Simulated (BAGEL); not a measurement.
**B3LYP/6-31G(d) (density fitting with qzvpp-jkfit, spherical functions) run of GaAsH6 (SMILES [GaH3-][AsH3+])**

What is the energy change on altering one bond length of GaAsH6 at B3LYP/6-31G* (density fitting with qzvpp-jkfit, spherical functions)? 

The calculation is run with BAGEL 1.2.2.

## Step 1: The system as given

The species is GaAsH6 (8 atoms), meant as a singlet with charge 0. SMILES: `[GaH3-][AsH3+]`. The shape is that of a PBE0-D4/def2-TZVP optimisation.

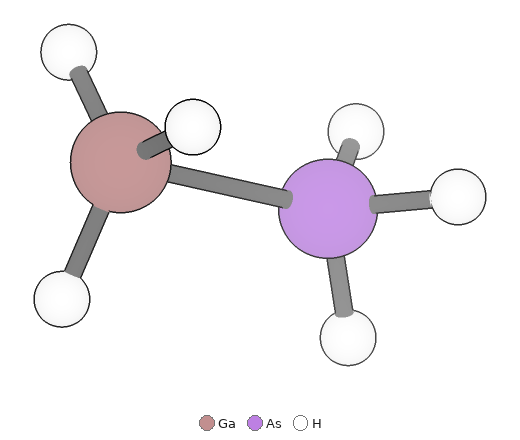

The structure, seen from a chosen angle (gallium pink, arsenic purple, hydrogen white).

## Step 2: A single-point energy at B3LYP/6-31G(d) (density fitting with qzvpp-jkfit, spherical functions)

Contents of job.json:

```json
{ "bagel" : [

{
  "title" : "molecule",
  "basis" : "6-31gs.json",
  "df_basis" : "qzvpp-jkfit",
  "angstrom" : true,
  "geometry" : [
    { "atom" : "Ga", "xyz" : [      -0.484000,       0.147800,      -1.471200 ] },
    { "atom" : "As", "xyz" : [       0.365000,      -0.117600,       1.036000 ] },
    { "atom" : "H", "xyz" : [       0.423200,      -0.988100,      -2.075500 ] },
    { "atom" : "H", "xyz" : [      -1.996500,      -0.166900,      -1.167600 ] },
    { "atom" : "H", "xyz" : [      -0.038000,       1.648300,      -1.639500 ] },
    { "atom" : "H", "xyz" : [       1.005200,       1.046800,       1.750900 ] },
    { "atom" : "H", "xyz" : [       1.421100,      -1.139300,       1.379400 ] },
    { "atom" : "H", "xyz" : [      -0.603800,      -0.488100,       2.131900 ] }
  ]
},

{
  "title" : "ks",
  "xc_func" : "b3lyp"
},

{
  "title" : "print",
  "file" : "orbitals.molden",
  "orbitals" : true
}

]}
```

The basis set 6-31G* is read from a file made from the Basis Set Exchange's data (not shown).

The run is started by

```
$ BAGEL_NUM_THREADS=1 BAGEL job.json > job.out
```

Standard output:

```text
* using 1 threads per process

  ===============================================================
  ===============================================================

  *** Geometry ***

  { "atom" : "Ga", "xyz" : [     -0.914627,      0.279302,     -2.780165 ] },
  { "atom" : "As", "xyz" : [      0.689750,     -0.222232,      1.957756 ] },
  { "atom" : "H", "xyz" : [      0.799732,     -1.867238,     -3.922127 ] },
  { "atom" : "H", "xyz" : [     -3.772838,     -0.315395,     -2.206444 ] },
  { "atom" : "H", "xyz" : [     -0.071810,      3.114836,     -3.098206 ] },
  { "atom" : "H", "xyz" : [      1.899553,      1.978165,      3.308721 ] },
  { "atom" : "H", "xyz" : [      2.685490,     -2.152965,      2.606688 ] },
  { "atom" : "H", "xyz" : [     -1.141017,     -0.922375,      4.028707 ] },

  Number of auxiliary basis functions:      640

  Since a DF basis is specified, we compute 2- and 3-index integrals:
    o Being stored without compression. Storage requirement is 0.030 GB

  Number of basis functions:       76
  Number of electrons      :       70

    * METHOD: MOLECULE                             0.47

  *** Kohn-Sham DFT ***

    * Removing 12000 points whose weight is below 1.00e-10
    * Grid points: 107248

  === Nuclear Repulsion ===
   301.5805314521

       - DIIS with orbital gradients will be used.

  === KS iteration (b3lyp / 6-31gs.json) ===
      0      -4075.82767855          0.15213989           0.47
      1      -3840.03339327          0.26798774           0.44
      2      -4061.70689161          0.13054381           0.44
      3      -4008.21691321          0.21047003           0.45
      4      -4159.36259027          0.09931287           0.45
      5      -4156.82601771          0.09153207           0.45
      6      -4162.50457862          0.06418014           0.44
      7      -4161.22156346          0.10488425           0.45
      8      -4163.74858217          0.01398818           0.45
      9      -4163.81614847          0.00147433           0.45
     10      -4163.81682399          0.00109851           0.45
     11      -4163.81759468          0.00004939           0.45
     12      -4163.81759655          0.00002250           0.45
     13      -4163.81759699          0.00000298           0.45
     14      -4163.81759699          0.00000051           0.45
     15      -4163.81759699          0.00000010           0.45
     16      -4163.81759699          0.00000004           0.45
     17      -4163.81759699          0.00000001           0.45
    * SCF iteration converged.

    * Permanent dipole moment:
           (   -0.474237,     0.148301,    -1.400185) a.u.

    * METHOD: KS                                   8.58

    * METHOD: PRINT                                0.02

  ===============================================================
```

It took 9.3 s on 1 thread of Arm Neoverse V1, shared host; peak memory 0.47 GiB.

## Step 3: The distorted shape, same level

Contents of dft.json:

```json
{ "bagel" : [

{
  "title" : "molecule",
  "basis" : "6-31gs.json",
  "df_basis" : "qzvpp-jkfit",
  "angstrom" : true,
  "geometry" : [
    { "atom" : "Ga", "xyz" : [   -0.840793,   -1.052578,   -1.336562 ] },
    { "atom" : "As", "xyz" : [    0.008207,   -1.317978,    1.170638 ] },
    { "atom" : "H", "xyz" : [    0.066407,   -2.188478,   -1.940862 ] },
    { "atom" : "H", "xyz" : [   -2.353293,   -1.367278,   -1.032962 ] },
    { "atom" : "H", "xyz" : [   -0.038000,    1.648300,   -1.639500 ] },
    { "atom" : "H", "xyz" : [    0.648407,   -0.153578,    1.885538 ] },
    { "atom" : "H", "xyz" : [    1.064307,   -2.339678,    1.514038 ] },
    { "atom" : "H", "xyz" : [   -0.960593,   -1.688478,    2.266538 ] }
  ]
},
{
  "title" : "ks",
  "xc_func" : "b3lyp"
},
{
  "title" : "print",
  "file" : "orbitals.molden",
  "orbitals" : true
}

]}
```

The basis set 6-31G* is read from a file made from the Basis Set Exchange's data (not shown).

The run is started by

```
$ BAGEL_NUM_THREADS=1 BAGEL dft.json > dft.out
```

Standard output:

```text
* using 1 threads per process

  ===============================================================
  ===============================================================

  *** Geometry ***

  { "atom" : "Ga", "xyz" : [     -1.588868,     -1.989084,     -2.525736 ] },
  { "atom" : "As", "xyz" : [      0.015509,     -2.490617,      2.212185 ] },
  { "atom" : "H", "xyz" : [      0.125491,     -4.135624,     -3.667698 ] },
  { "atom" : "H", "xyz" : [     -4.447079,     -2.583781,     -1.952015 ] },
  { "atom" : "H", "xyz" : [     -0.071810,      3.114836,     -3.098206 ] },
  { "atom" : "H", "xyz" : [      1.225312,     -0.290220,      3.563150 ] },
  { "atom" : "H", "xyz" : [      2.011249,     -4.421351,      2.861117 ] },
  { "atom" : "H", "xyz" : [     -1.815258,     -3.190761,      4.283136 ] },

  Number of auxiliary basis functions:      640

  Since a DF basis is specified, we compute 2- and 3-index integrals:
    o Being stored without compression. Storage requirement is 0.030 GB

  Number of basis functions:       76
  Number of electrons      :       70

    * METHOD: MOLECULE                             0.48

  *** Kohn-Sham DFT ***

    * Removing 11371 points whose weight is below 1.00e-10
    * Grid points: 107877

  === Nuclear Repulsion ===
   295.6482768134

       - DIIS with orbital gradients will be used.

  === KS iteration (b3lyp / 6-31gs.json) ===
      0      -4076.00504856          0.15173395           0.47
      1      -3833.91297558          0.26217161           0.45
      2      -4062.20619555          0.13243939           0.45
      3      -4009.51395037          0.20696873           0.45
      4      -4159.13138997          0.10590560           0.46
      5      -4157.02650869          0.09112476           0.45
      6      -4161.95761502          0.07133924           0.46
      7      -4159.92053185          0.10827806           0.45
      8      -4163.65034542          0.01401647           0.45
      9      -4163.71666120          0.00202666           0.44
     10      -4163.71822917          0.00095397           0.45
     11      -4163.71881388          0.00049974           0.45
     12      -4163.71900762          0.00016573           0.45
     13      -4163.71902083          0.00002742           0.45
     14      -4163.71902117          0.00001736           0.45
     15      -4163.71902134          0.00000229           0.45
     16      -4163.71902135          0.00000143           0.45
     17      -4163.71902135          0.00000013           0.45
     18      -4163.71902135          0.00000012           0.45
     19      -4163.71902135          0.00000001           0.45
     20      -4163.71902135          0.00000000           0.45
    * SCF iteration converged.

    * Permanent dipole moment:
           (   -0.223055,     1.163789,    -1.649990) a.u.

    * METHOD: KS                                   9.97

    * METHOD: PRINT                                0.02

  ===============================================================
```

It took 11 s on 1 thread of Arm Neoverse V1, shared host; peak memory 0.47 GiB.

## Step 4: Outcome

Level: B3LYP/6-31G* (density fitting with qzvpp-jkfit, spherical functions).

| quantity | value |
| --- | --- |
| first shape: total energy | -4163.81760 Eh |
| first shape: dipole moment | 3.78 D |
| first shape: HOMO energy | -7.67 eV |
| first shape: LUMO energy | -0.39 eV |
| first shape: HOMO–LUMO gap | 7.28 eV |
| distorted shape: total energy | -4163.71902 Eh |
| distorted shape: dipole moment | 5.16 D |
| distorted shape: HOMO energy | -5.67 eV |
| distorted shape: LUMO energy | -2.05 eV |
| distorted shape: HOMO–LUMO gap | 3.63 eV |
| energy change with the Ga1–H5 bond stretched from 1.574 to 2.834 Å | 2.682 eV |

One bond (distorted shape) is far stretched, which a spin-restricted single reference describes badly; a broken-symmetry solution may lie lower. With the Ga1–H5 bond stretched from 1.574 to 2.834 Å the energy rises by 2.68 eV (62 kcal/mol). The first shape isn't relaxed at this level, so the change isn't measured from a minimum. A restricted reference can't describe the breaking bond well at this length.
